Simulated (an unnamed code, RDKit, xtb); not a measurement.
# C5H13P: ranking a sample of isomers

Which of a sample of isomers of C5H13P is the most stable in the gas at 298.15 K, and what are its properties? The sample is small against all isomers, and the most stable one of this formula need not be in it.

The funnel: GFN2-xTB relaxations, single points with a density functional, relaxations at PBE0-D3(BJ)/def2-SVP, harmonic vibrations (at GFN2-xTB), and a last energy at a higher level. All values are calculated.

### Step 1. Candidates

Isomers were taken from a list of plausible structures; this is a sample, not all of them. That gives 9 candidates.

| label | SMILES | spin |
| --- | --- | --- |
| c044 | C=C[PH](C)(C)C | singlet |
| c193 | CCC[P@H]CC | singlet |
| c255 | CC[C@@H](C)[P@@H]C | singlet |
| c329 | CCP(C)CC | singlet |
| c499 | C[P@H]CC(C)C | singlet |
| c626 | CC[P@H]C(C)C | singlet |
| c710 | CC(C)P(C)C | singlet |
| c727 | C[P@H]C(C)(C)C | singlet |
| c919 | CCCC[P@H]C | singlet |

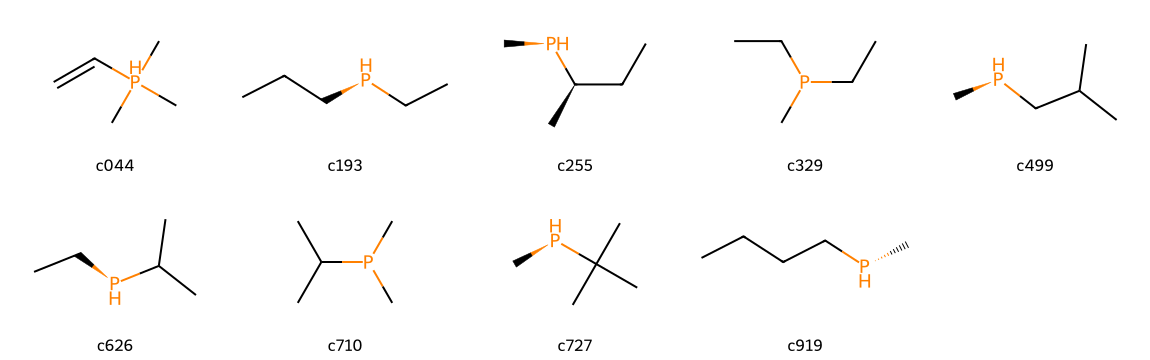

Structural formulas of the candidates.

Candidates are built by distance geometry, with a force field where one applies, in up to four conformers (letters a to d).

### Step 2. Cheap relaxation of all starts

All 29 starts are relaxed the same way. One of them, c727a (taken from a list of plausible isomers, embedded by distance geometry and MMFF94), in full:

File start.xyz:

```xyz
19
c727a
C      1.953498    -1.566771     0.580559
C     -0.215400     0.365329     0.523549
C      0.862744     1.410150     0.810533
C     -1.537357     0.827916     1.171084
C     -0.430904     0.167131    -0.959801
P      0.273792    -1.284073     1.283950
H      1.873919    -1.785412    -0.497570
H      2.620451    -0.834244     0.803762
H      2.336014    -2.513214     1.010673
H      0.732150    -0.821020     2.538655
H      1.045258     1.541111     1.906238
H      0.492626     2.424233     0.450654
H      1.816060     1.225045     0.274623
H     -2.321903     0.053005     0.980625
H     -1.877706     1.742601     0.781680
H     -1.402353     0.945990     2.283687
H     -1.136847    -0.562413    -1.239479
H     -0.778863     1.152144    -1.372082
H      0.487177    -0.092868    -1.492436
```

Started as:

```console
xtb start.xyz --gfn 2 --opt
```

Log (excerpt; [...] marks lines left out):

```text
* xtb version 6.7.1
[...]
          :  # basis functions                  43          :
[...]
          :  # electrons                        38          :
[...]
          :  Hamiltonian                  GFN2-xTB          :
[...]
          :  net charge                          0          :
          :  unpaired electrons                  0          :
[...]
   *** convergence criteria satisfied after 11 iterations ***
[...]
   *** GEOMETRY OPTIMIZATION CONVERGED AFTER 9 ITERATIONS ***
[...]
   *** convergence criteria satisfied after 3 iterations ***
[...]
         ::                     SUMMARY                     ::
         :::::::::::::::::::::::::::::::::::::::::::::::::::::
         :: total energy             -19.847727166587 Eh    ::
         :: gradient norm              0.000382896874 Eh/a0 ::
         :: HOMO-LUMO gap              5.336291648687 eV    ::
         ::.................................................::
         :: SCC energy               -20.118616889548 Eh    ::
         :: -> isotropic ES            0.004817185636 Eh    ::
         :: -> anisotropic ES          0.005398857450 Eh    ::
         :: -> anisotropic XC          0.012609694267 Eh    ::
         :: -> dispersion             -0.013448251164 Eh    ::
         :: repulsion energy           0.270889722961 Eh    ::
         :: add. restraining           0.000000000000 Eh    ::
         :: total charge               0.000000000000 e     ::
         :::::::::::::::::::::::::::::::::::::::::::::::::::::
[...]
        19        2.0000           -0.3722928             -10.1306 (HOMO)
        20                         -0.1761877              -4.7943 (LUMO)
[...]
     #   Z          covCN         q      C6AA      α(0)
     1   6          3.699    -0.096    22.504     6.785
     2   6          3.847     0.026    20.101     6.377
     3   6          3.796    -0.102    22.454     6.748
     4   6          3.875    -0.106    22.463     6.739
     5   6          3.837    -0.104    22.446     6.740
     6  15          3.065    -0.127   165.991    23.145
     7   1          0.926     0.048     2.346     2.395
     8   1          0.925     0.055     2.262     2.352
     9   1          0.926     0.048     2.342     2.393
    10   1          0.976     0.028     2.602     2.521
    11   1          0.925     0.035     2.518     2.481
    12   1          0.925     0.034     2.524     2.484
    13   1          0.925     0.035     2.520     2.482
    14   1          0.925     0.043     2.413     2.429
[...]
     #   Z sym  total        # sym  WBO       # sym  WBO       # sym  WBO
 ---------------------------------------------------------------------------
     1   6      3.996 --     6      1.075     9      0.964     7      0.963
                             8      0.960
     2   6      3.989 --     3      1.000     5      1.000     4      0.997
                             6      0.967
     3   6      3.997 --     2      1.000    13      0.981    11      0.981
                            12      0.980
     4   6      3.997 --     2      0.997    15      0.982    16      0.981
                            14      0.980
     5   6      3.997 --     2      1.000    18      0.982    19      0.982
                            17      0.980
     6  15      3.230 --     1      1.075    10      0.970     2      0.967
     7   1      0.998 --     1      0.963
     8   1      0.997 --     1      0.960
[...]
molecular dipole:
                 x           y           z       tot (Debye)
 q only:        0.200       0.180      -0.118
   full:        0.457       0.442      -0.162       1.669
molecular quadrupole (traceless):
[...]
          | TOTAL ENERGY              -19.847727166587 Eh   |
          | GRADIENT NORM               0.000382896874 Eh/α |
          | HOMO-LUMO GAP               5.336291648687 eV   |
           -------------------------------------------------
[...]
```

Hardware: 4 threads of Arm Neoverse V2, shared host.

### Step 3. Distinct minima at GFN2-xTB

29 of the 29 relaxations converged; 2 ended on a minimum already found. 27 distinct structures remain, the lowest 22 here:

| label | start | SMILES after | spin | energy (kcal/mol) |
| --- | --- | --- | --- | --- |
| c499b | drawn | C[P@H]CC(C)C | singlet | 0.0 |
| c499a | drawn | C[P@H]CC(C)C | singlet | 0.0 |
| c727a | drawn | C[P@H]C(C)(C)C | singlet | 0.9 |
| c499c | drawn | C[P@H]CC(C)C | singlet | 0.9 |
| c499d | drawn | C[P@H]CC(C)C | singlet | 1.0 |
| c919b | drawn | CCCC[P@H]C | singlet | 1.6 |
| c919a | drawn | CCCC[P@H]C | singlet | 1.9 |
| c919c | drawn | CCCC[P@H]C | singlet | 1.9 |
| c255b | drawn | CC[C@@H](C)[P@@H]C | singlet | 2.0 |
| c255a | drawn | CC[C@@H](C)[P@@H]C | singlet | 2.4 |
| c255d | drawn | CC[C@@H](C)[P@@H]C | singlet | 2.5 |
| c710a | drawn | CC(C)P(C)C | singlet | 2.5 |
| c255c | drawn | CC[C@@H](C)[P@@H]C | singlet | 2.6 |
| c919d | drawn | CCCC[P@H]C | singlet | 2.8 |
| c329a | drawn | CCP(C)CC | singlet | 3.0 |
| c193b | drawn | CCC[P@H]CC | singlet | 3.1 |
| c626a | drawn | CC[P@H]C(C)C | singlet | 3.3 |
| c193a | drawn | CCC[P@H]CC | singlet | 3.3 |
| c193d | drawn | CCC[P@H]CC | singlet | 3.4 |
| c193c | drawn | CCC[P@H]CC | singlet | 3.6 |
| c329b | drawn | CCP(C)CC | singlet | 3.7 |
| c626c | drawn | CC[P@H]C(C)C | singlet | 3.8 |

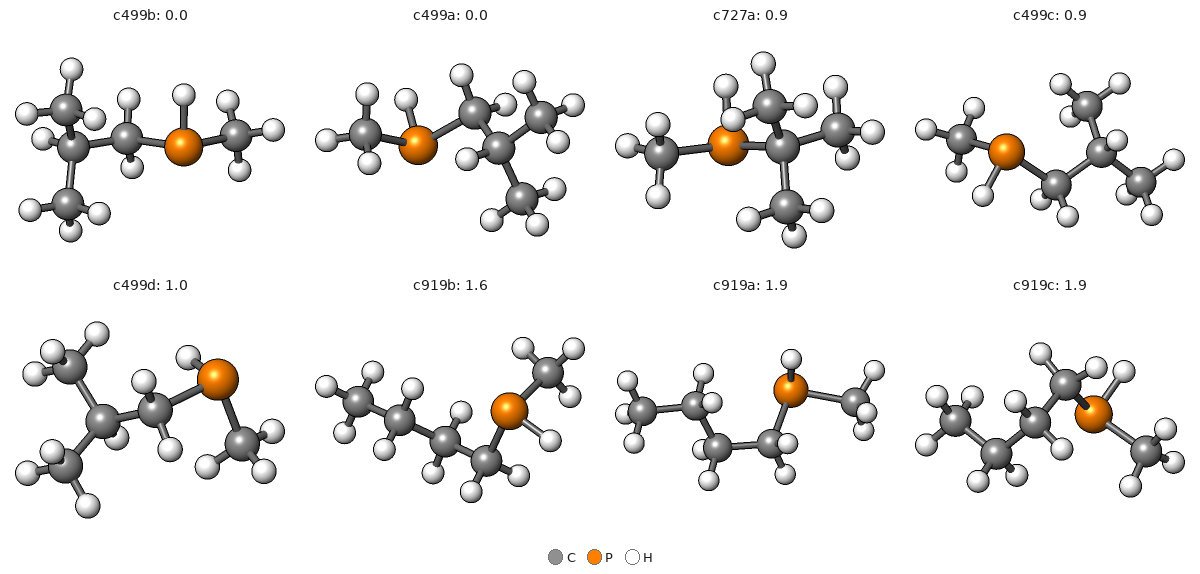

The 8 lowest minima that did not fall apart, with their GFN2-xTB energies in kcal/mol.

### Step 4. Screening with a density functional

A choice of the minima (the low ones first, few conformers of a pattern, up to a cap) and the lowest that fell apart get a single point at r2SCAN-D4/def2-SVP on the tight-binding geometry, and one at HF/STO-3G for comparison. The lowest singlets are also tried as triplets at the same geometry (label ending in t). Within 30 kcal/mol but not screened, among others: c499c, c499d, c919c, c255d, c255c, c919d, c193d, c193c, c626b, c329d and 2 more. The first, c499b:

File input.yaml:

```yaml
basis:
  gaussian:
    orbitals: def2-SVP
crystal:
  periodic: [false, false, false]
  atoms:
    - {symbol: C, position_ang: [0.758555, 1.219713, -0.307494]}
    - {symbol: C, position_ang: [0.644432, -1.536154, -0.694168]}
    - {symbol: C, position_ang: [0.984523, -2.994816, -0.385668]}
    - {symbol: C, position_ang: [2.483509, -3.235403, -0.527322]}
    - {symbol: C, position_ang: [0.514923, -3.379308, 1.013263]}
    - {symbol: P, position_ang: [1.374357, -0.319568, 0.518630]}
    - {symbol: H, position_ang: [0.886385, 2.058316, 0.374150]}
    - {symbol: H, position_ang: [-0.290775, 1.133006, -0.585229]}
    - {symbol: H, position_ang: [1.354699, 1.407538, -1.199749]}
    - {symbol: H, position_ang: [0.322209, -0.383516, 1.442630]}
    - {symbol: H, position_ang: [-0.440401, -1.396664, -0.730719]}
    - {symbol: H, position_ang: [1.049816, -1.271534, -1.676930]}
    - {symbol: H, position_ang: [0.457793, -3.622678, -1.116360]}
    - {symbol: H, position_ang: [2.730624, -4.267920, -0.291190]}
    - {symbol: H, position_ang: [2.813559, -3.024638, -1.542245]}
    - {symbol: H, position_ang: [3.025771, -2.582252, 0.154500]}
    - {symbol: H, position_ang: [1.068762, -2.807431, 1.756900]}
    - {symbol: H, position_ang: [-0.546769, -3.172987, 1.134545]}
    - {symbol: H, position_ang: [0.683280, -4.438203, 1.196779]}
hamiltonian:
  xc: r2scan
  dispersion: d4
scf:
  lower_state_search: off
```

Started as:

```console
dft run input.yaml --threads 4 --pin off --max-ram 7830MiB --events-out events.jsonl --progress --plain --runs-dir runs
```

Log (excerpt; [...] marks lines left out):

```text
Warning: RAYON_NUM_THREADS=4 ignored (pool sized by the plan → 4); use --threads N
Functional definition: r2SCAN
  name "r2SCAN"
[...]
1751 factors; their error is unknown
[...]
mean field -14675.13156934 eV, -539.3011380118 hartree, gradient 7.6e-6 eV, S^2 0.000000; 0 other end points of the search recorded, 0 dependent functions left out
reference -14675.13158131 eV, -539.3011384516 hartree; 29, 29 occupied and 124, 124 virtual orbitals, 1751 factors
Total energy: -14675.24975662 eV, -539.3054813142 hartree
Checks for a lower state left out: stability, starts, cluster_reference, orbital_swaps, neighbouring_geometries, increment
```

Run time: 1.6 s. Hardware: 4 threads of Arm Neoverse V2, shared host; peak memory 0.21 GiB.

Relative energies in kcal/mol, each column from its lowest structure that stays in one piece:

| label | SMILES | spin | GFN2-xTB | HF/STO-3G | r2SCAN-D4/def2-SVP |
| --- | --- | --- | --- | --- | --- |
| c710a | CC(C)P(C)C | singlet | 2.5 | 1.5 | 0.0 |
| c329a | CCP(C)CC | singlet | 3.0 | 0.0 | 0.7 |
| c329b | CCP(C)CC | singlet | 3.7 | 1.0 | 1.7 |
| c727a | C[P@H]C(C)(C)C | singlet | 0.9 | 8.5 | 2.7 |
| c499a | C[P@H]CC(C)C | singlet | 0.0 | 5.3 | 3.3 |
| c499b | C[P@H]CC(C)C | singlet | 0.0 | 6.2 | 3.9 |
| c255a | CC[C@@H](C)[P@@H]C | singlet | 2.4 | 7.0 | 4.3 |
| c919a | CCCC[P@H]C | singlet | 1.9 | 5.5 | 4.6 |
| c255b | CC[C@@H](C)[P@@H]C | singlet | 2.0 | 7.6 | 4.6 |
| c626a | CC[P@H]C(C)C | singlet | 3.3 | 7.2 | 4.7 |
| c919b | CCCC[P@H]C | singlet | 1.6 | 5.6 | 4.8 |
| c626c | CC[P@H]C(C)C | singlet | 3.8 | 8.4 | 5.0 |
| c193a | CCC[P@H]CC | singlet | 3.3 | 6.0 | 5.2 |
| c193b | CCC[P@H]CC | singlet | 3.1 | 6.4 | 5.8 |
| c329at | CCP(C)CC | triplet | – | – | 126.1 |
| c710at | CC(C)P(C)C | triplet | – | – | 126.4 |

### Step 5. Third filter: density-functional geometries

6 candidates are relaxed at PBE0-D3(BJ)/def2-SVP (chosen among the lowest in one piece, one conformer a pattern). The first, c710a:

File input.yaml:

```yaml
crystal:
  periodic: [false, false, false]
  atoms:
    - {symbol: C, position_ang: [1.984527, 2.298488, 0.018277]}
    - {symbol: C, position_ang: [1.072740, 1.092104, 0.230091]}
    - {symbol: C, position_ang: [0.834714, 0.855388, 1.716380]}
    - {symbol: C, position_ang: [-1.321833, -0.286977, -0.512206]}
    - {symbol: C, position_ang: [-1.502106, 2.409172, 0.205154]}
    - {symbol: P, position_ang: [-0.451233, 1.312546, -0.855450]}
    - {symbol: H, position_ang: [2.946550, 2.143804, 0.504612]}
    - {symbol: H, position_ang: [2.154545, 2.464166, -1.043937]}
    - {symbol: H, position_ang: [1.533187, 3.196916, 0.435553]}
    - {symbol: H, position_ang: [1.570884, 0.207595, -0.189920]}
    - {symbol: H, position_ang: [0.402398, 1.735998, 2.186362]}
    - {symbol: H, position_ang: [1.785776, 0.648638, 2.205971]}
    - {symbol: H, position_ang: [0.179824, 0.004744, 1.889702]}
    - {symbol: H, position_ang: [-1.553146, -0.416197, 0.543361]}
    - {symbol: H, position_ang: [-0.700955, -1.111407, -0.857171]}
    - {symbol: H, position_ang: [-2.250305, -0.294971, -1.081063]}
    - {symbol: H, position_ang: [-1.013147, 3.373641, 0.324152]}
    - {symbol: H, position_ang: [-1.700091, 1.968909, 1.180442]}
    - {symbol: H, position_ang: [-2.446521, 2.568540, -0.313084]}
basis:
  gaussian:
    orbitals: def2-SVP
hamiltonian:
  xc: pbe0
  dispersion: d3bj
scf:
  lower_state_search: off
relax:
  f_tol: 0.006
```

Started as:

```console
dft run input.yaml --threads 4 --pin off --max-ram 7830MiB --events-out events.jsonl --progress --plain --runs-dir runs
```

Log (excerpt; [...] marks lines left out):

```text
Warning: RAYON_NUM_THREADS=4 ignored (pool sized by the plan → 4); use --threads N
[...]
Functional definition: PBE0
  name "PBE0"
[...]
1720 factors; integrals over basis functions are off by at most 3.1e-4 eV
[...]
mean field -14669.38687987 eV, -539.0900245678 hartree, gradient 4.4e-6 eV, S^2 0.000000; 0 other end points of the search recorded, 0 dependent functions left out
[...]
reference -14669.38691031 eV, -539.0900256863 hartree; 29, 29 occupied and 124, 124 virtual orbitals, 1720 factors
relax step   1: F+E_penalty+E_count = -14669.81890808 eV  Δ(F+E_penalty+E_count) = +0.000e0 eV  max|allowed force component| = 6.508e-1 eV/Å  Δτ_max = 0.0000 Å  (15 SCF iters, accepted)
[...]
relax step   3: F+E_penalty+E_count = -14669.87090525 eV  Δ(F+E_penalty+E_count) = -6.995e-3 eV  max|allowed force component| = 8.805e-2 eV/Å  Δτ_max = 0.0312 Å  (19 SCF iters, accepted)
[...]
Atom 10 at     0.362383     1.641929     2.214511 Å, force     0.001141    -0.002104    -0.000777 eV/Å
Atom 11 at     1.810744     0.621021     2.214472 Å, force    -0.000991     0.000548     0.000450 eV/Å
Atom 12 at     0.228324    -0.096745     1.858201 Å, force     0.002081     0.002356    -0.000663 eV/Å
Atom 13 at    -1.541072    -0.461084     0.590632 Å, force     0.000835     0.000254    -0.002040 eV/Å
Atom 14 at    -0.744346    -1.148836    -0.860067 Å, force    -0.000371     0.001897     0.000758 eV/Å
Atom 15 at    -2.295833    -0.302063    -1.020604 Å, force     0.001063    -0.001026     0.000192 eV/Å
Atom 16 at    -0.999637     3.432352     0.199535 Å, force    -0.001039    -0.001730    -0.000214 eV/Å
Atom 17 at    -1.671624     2.095236     1.186143 Å, force     0.000341     0.000897    -0.001802 eV/Å
Atom 18 at    -2.452290     2.576709    -0.347457 Å, force     0.000120     0.000104     0.000318 eV/Å
Dipole moment:    -0.021677    -0.068035     0.247811 e Å
Checks for a lower state left out: stability, starts, cluster_reference, orbital_swaps, neighbouring_geometries, increment
```

It took 18 s on 4 threads of Arm Neoverse V2, shared host; peak memory 0.42 GiB.

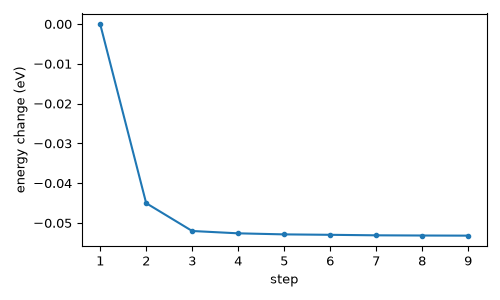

Energy along the run, all evaluated steps.

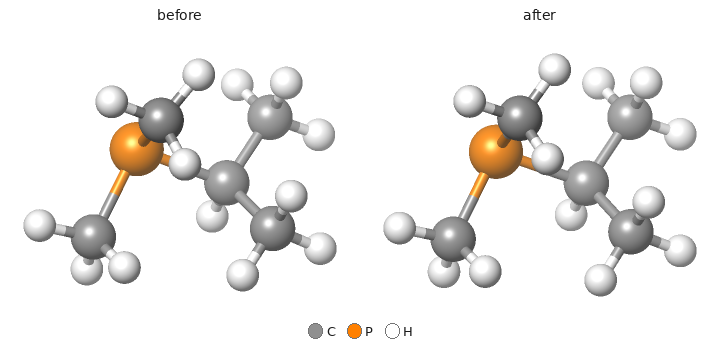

Before and after, at one scale.

After the run. Some bond lengths: C1–C2 1.526 Å, C2–C3 1.522 Å, C2–P6 1.877 Å, C4–P6 1.849 Å, C5–P6 1.851 Å, C1–H7 1.102 Å, C1–H8 1.101 Å, C1–H9 1.103 Å, C2–H10 1.106 Å, C3–H11 1.102 Å, C3–H12 1.103 Å, C3–H13 1.100 Å, C4–H14 1.102 Å, C4–H15 1.101 Å, C4–H16 1.101 Å, C5–H17 1.101 Å. Some angles: C1–C2–C3 111.6°, C1–C2–P6 109.1°, C3–C2–P6 116.7°, C2–P6–C4 101.3°, C2–P6–C5 101.9°, C4–P6–C5 99.5°, C1–C2–H10 107.8°, C3–C2–H10 108.5°, P6–C2–H10 102.6°, C2–C1–H7 110.9°.

### Step 6. Ranking at PBE0-D3(BJ)/def2-SVP

| label | spin | r2SCAN-D4/def2-SVP (kcal/mol) | PBE0-D3(BJ)/def2-SVP, relaxed (kcal/mol) | time |
| --- | --- | --- | --- | --- |
| c710a | singlet | 0.0 | 0.0 | 18 s |
| c329a | singlet | 0.7 | 0.5 | 14 s |
| c727a | singlet | 2.7 | 2.6 | 13 s |
| c499a | singlet | 3.3 | 2.9 | 11 s |
| c255a | singlet | 4.3 | 3.9 | 18 s |
| c919a | singlet | 4.6 | 4.0 | 19 s |

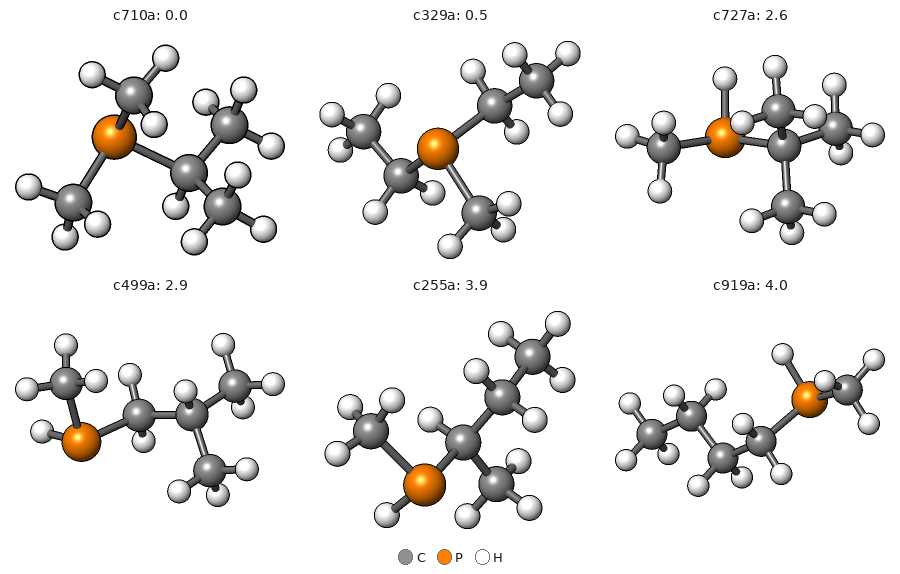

The relaxed structures, with energies at PBE0-D3(BJ)/def2-SVP in kcal/mol.

### Step 7. Harmonic analysis of the finalists

The lowest few in one piece go on as finalists (c919a drops out). In this search the thermal terms come from GFN2-xTB at its own nearest minimum. The first, c710a:

File start.xyz:

```xyz
19
c710a
C      1.969977     2.323801     0.037206
C      1.079661     1.098669     0.227816
C      0.850305     0.797382     1.702289
C     -1.336841    -0.302236    -0.480299
C     -1.483707     2.444808     0.158529
P     -0.451353     1.280299    -0.843504
H      2.938038     2.189894     0.546634
H      2.167285     2.519214    -1.027741
H      1.502565     3.227642     0.462108
H      1.593228     0.233105    -0.231178
H      0.362383     1.641929     2.214511
H      1.810744     0.621021     2.214472
H      0.228324    -0.096745     1.858201
H     -1.541072    -0.461084     0.590632
H     -0.744346    -1.148836    -0.860067
H     -2.295833    -0.302063    -1.020604
H     -0.999637     3.432352     0.199535
H     -1.671624     2.095236     1.186143
H     -2.452290     2.576709    -0.347457
```

Started as:

```console
xtb start.xyz --gfn 2 --ohess tight
```

Log (excerpt; [...] marks lines left out):

```text
* xtb version 6.7.1
[...]
          :  # basis functions                  43          :
[...]
          :  # electrons                        38          :
[...]
          :  Hamiltonian                  GFN2-xTB          :
[...]
          :  net charge                          0          :
          :  unpaired electrons                  0          :
[...]
   *** convergence criteria satisfied after 10 iterations ***
[...]
   *** GEOMETRY OPTIMIZATION CONVERGED AFTER 22 ITERATIONS ***
[...]
   *** convergence criteria satisfied after 3 iterations ***
[...]
         ::                     SUMMARY                     ::
         :::::::::::::::::::::::::::::::::::::::::::::::::::::
         :: total energy             -19.845187101071 Eh    ::
         :: gradient norm              0.000089719873 Eh/a0 ::
         :: HOMO-LUMO gap              5.841590575427 eV    ::
         ::.................................................::
         :: SCC energy               -20.120763353185 Eh    ::
         :: -> isotropic ES            0.005358175361 Eh    ::
         :: -> anisotropic ES          0.005712601801 Eh    ::
         :: -> anisotropic XC          0.013482074817 Eh    ::
         :: -> dispersion             -0.013153155547 Eh    ::
         :: repulsion energy           0.275576252115 Eh    ::
         :: add. restraining           0.000000000000 Eh    ::
         :: total charge              -0.000000000000 e     ::
         :::::::::::::::::::::::::::::::::::::::::::::::::::::
[...]
        19        2.0000           -0.3635562              -9.8929 (HOMO)
        20                         -0.1488817              -4.0513 (LUMO)
[...]
molecular dipole:
                 x           y           z       tot (Debye)
 q only:       -0.111      -0.051       0.285
   full:       -0.178      -0.166       0.677       1.828
molecular quadrupole (traceless):
[...]
          | TOTAL ENERGY              -19.845187101071 Eh   |
          | TOTAL ENTHALPY            -19.667905833587 Eh   |
          | TOTAL FREE ENERGY         -19.711586927450 Eh   |
          | GRADIENT NORM               0.000089723262 Eh/α |
[...]
```

### Step 8. Thermal terms of the finalists

As xtb prints them, at 298.15 K, with its own treatment of low modes:

| label | SMILES | spin | lowest mode (cm⁻¹) | zero-point (kcal/mol) | G − E (kcal/mol) |
| --- | --- | --- | --- | --- | --- |
| c710a | CC(C)P(C)C | singlet | 36 | 104.7 | 83.8 |
| c329a | CCP(C)CC | singlet | 51 | 104.9 | 83.6 |
| c727a | C[P@H]C(C)(C)C | singlet | 45 | 104.1 | 83.5 |
| c499a | C[P@H]CC(C)C | singlet | 40 | 104.5 | 83.6 |
| c255a | CC[C@@H](C)[P@@H]C | singlet | 55 | 104.5 | 83.4 |

(Part 1 of 2 ends here.)
